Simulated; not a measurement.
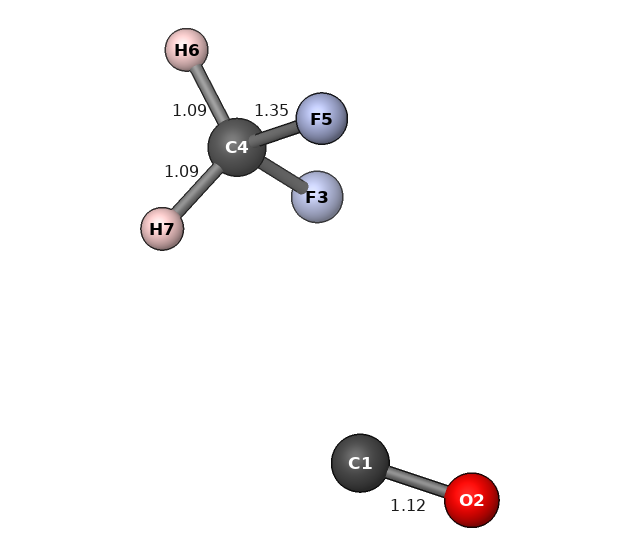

The numbers beside the sticks are distances in Å. Sticks don't show bond order. The computed structure is the end point of a PBE0-D4/def2-TZVP optimisation. No frequency run is at hand to confirm it as a minimum.

### Assign a bond order to each marked bond.

C1–O2 triple; C4–F5 single; C4–H6 single; C4–H7 single. This is one Lewis structure.

### Write the SMILES.

FCF.[C-]#[O+]

Cost: the PBE0-D4/def2-TZVP relaxation behind this (7 atoms in its input) took 64 s of wall time on 4 threads of Arm Neoverse V1. The host was shared, and the program was a development build.
